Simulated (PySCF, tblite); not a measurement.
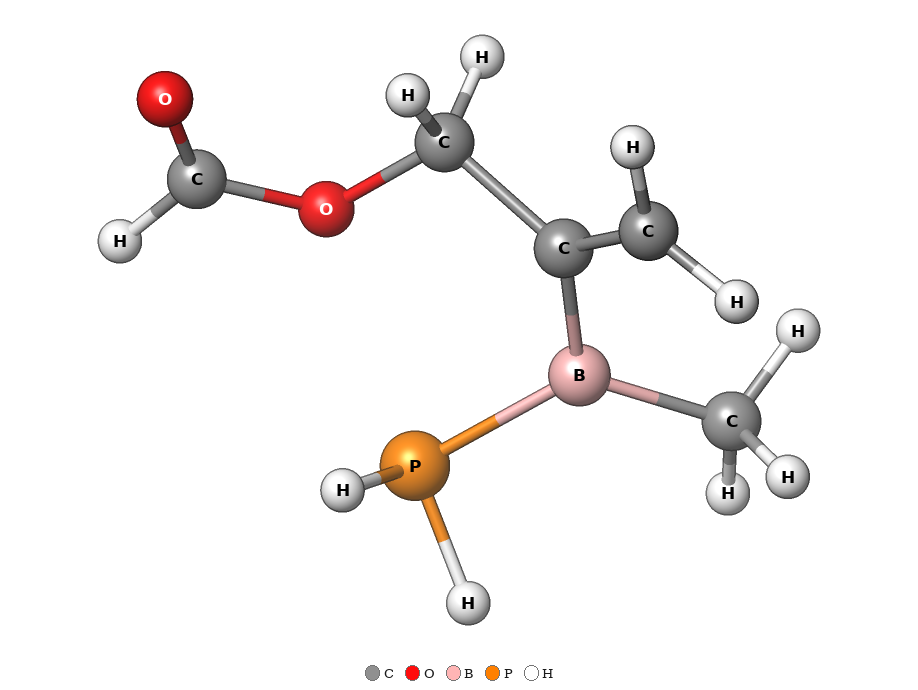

A ball-and-stick model of a molecule.

Computed geometry: GFN2-xTB optimisation. A GFN2-xTB frequency run at this geometry shows a minimum.

Description:

The molecule is C₅H₁₀BO₂P. As SMILES it reads `C=C(COC=O)B(C)P`. It has no ring. Among its groups: ester, alkene. This geometry has C1 symmetry. Coordination: 3 C trigonal planar; 2 C tetrahedral; 1 O bent; 1 B trigonal planar; 1 P trigonal pyramidal.

More results for the same structure follow; atom numbers are the same in all pictures, views and colours differ.

**Geometry**

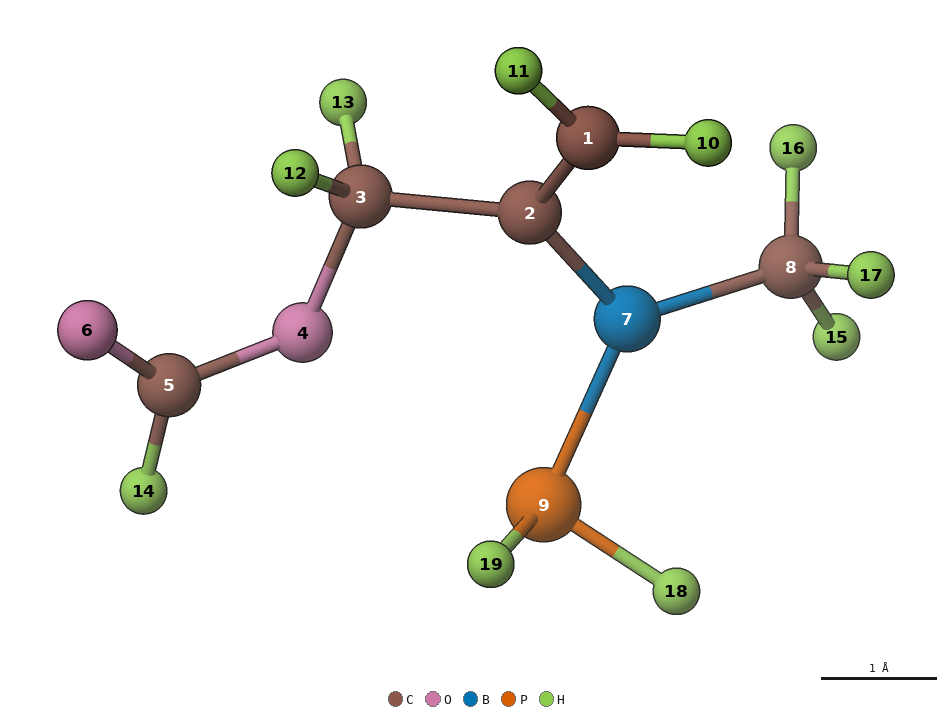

The atoms are numbered. A GFN2-xTB frequency run at this geometry shows a minimum.

What are the angles C2–C3–H13, C2–B7–C8, C2–B7–P9, C3–C2–B7, C3–O4–C5, O4–C3–H12, O4–C3–H13, O4–C5–H14, B7–C8–H15, B7–C8–H16, B7–P9–H19, C8–B7–P9?

| angle | degrees |
| --- | --- |
| C2–C3–H13 | 109.1 |
| C2–B7–C8 | 120.2 |
| C2–B7–P9 | 119.4 |
| C3–C2–B7 | 118.6 |
| C3–O4–C5 | 118.3 |
| O4–C3–H12 | 108.9 |
| O4–C3–H13 | 107.3 |
| O4–C5–H14 | 108.4 |
| B7–C8–H15 | 113.4 |
| B7–C8–H16 | 112.6 |
| B7–P9–H19 | 100.3 |
| C8–B7–P9 | 120.3 |

**Bond orders**

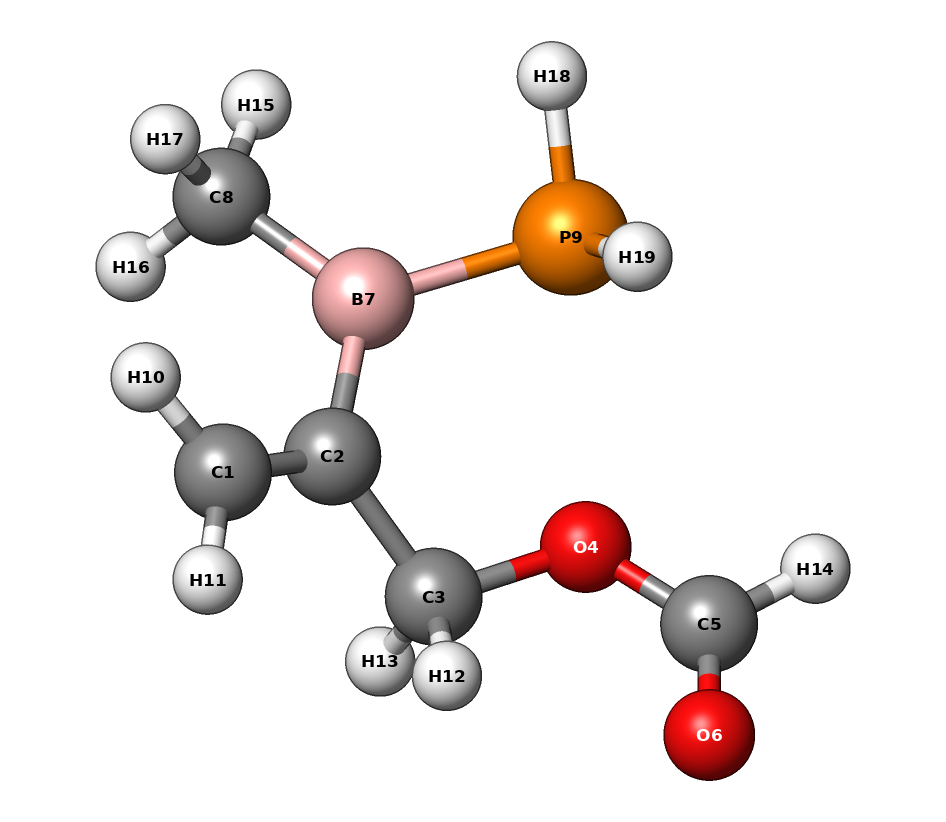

Every bond is drawn as one stick. A GFN2-xTB frequency run at this geometry shows a minimum. Level of theory: PBE0/pcSseg-1 (PySCF 2.14.0).

List the Mayer bond orders of C1–C2, C2–C3, C2–B7, C3–O4, O4–C5, C5–O6, B7–C8, B7–P9 (bonds between heavy atoms, one of each equivalent set).

```tsv
bond	Mayer order	length (Å)
C1–C2	1.98	1.333
C2–C3	1.02	1.512
C2–B7	0.89	1.561
C3–O4	0.82	1.430
O4–C5	1.12	1.319
C5–O6	1.96	1.195
B7–C8	1.06	1.577
B7–P9	1.19	1.882
```

**Dipole moment**

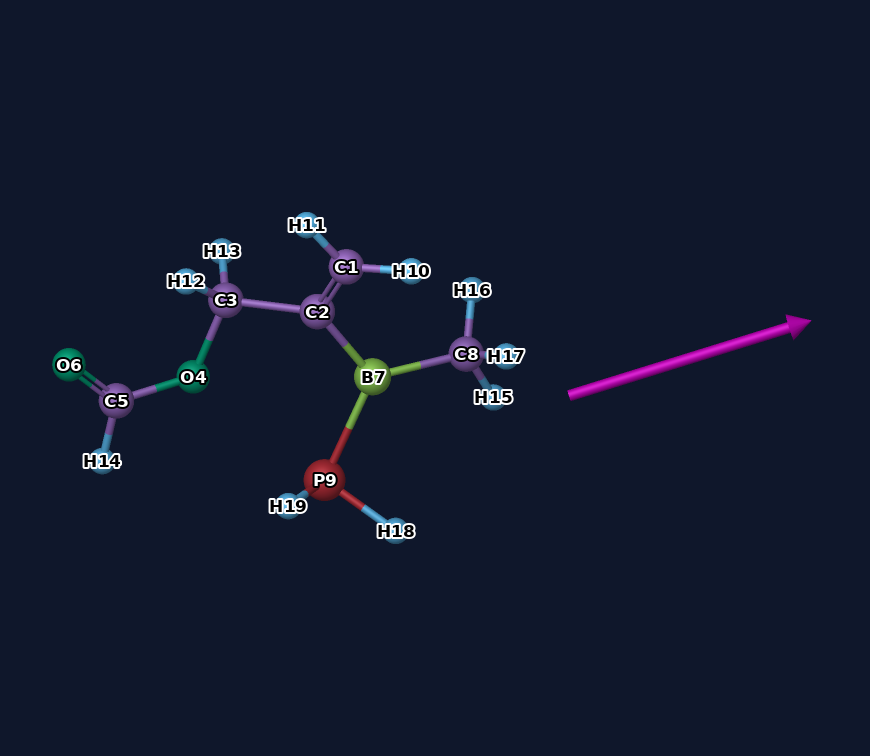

The arrow beside the molecule shows the direction of the dipole moment, from the negative to the positive end (its length means nothing). A GFN2-xTB frequency run at this geometry shows a minimum. Level of theory: PBE0/pcSseg-1, gas phase (PySCF 2.14.0).

Estimate the dipole moment.

Answer. 2.26 D; it points from the side of O6, H14 to the side of H17 (the outermost atoms at the two ends).

**NMR shielding**

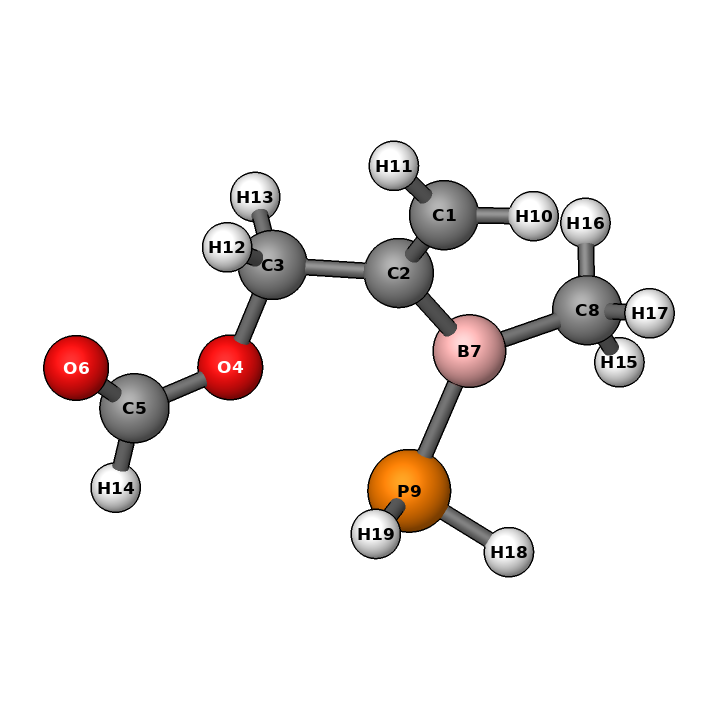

A GFN2-xTB frequency run at this geometry shows a minimum. Properties computed with GIAO PBE0/pcSseg-1 NMR shielding, non-relativistic, gas phase (PySCF 2.14.0). Principal shieldings σ11 ≤ σ22 ≤ σ33, span Ω = σ33 − σ11, skew κ = 3(σiso − σ22)/Ω.

Give the shielding tensors of the P atoms.

```csv
atom,σ11,σ22,σ33,σiso,Ω,κ
P9,425.0,485.9,593.7,501.5,168.6,0.28
```

Shieldings and span in ppm.

The geometry is semi-empirical. Around B, P such bond lengths and angles can be off by a tenth of an ångström or more and by several degrees, and values that hang on the shape move with them.

Wall times with 19 atoms in the input: PBE0/pcSseg-1 NMR shielding in PySCF, 1.9 min, on one thread of Intel Xeon at 2.5 GHz. Time covers all that its run computed. The hosts were shared, so the times are rough.
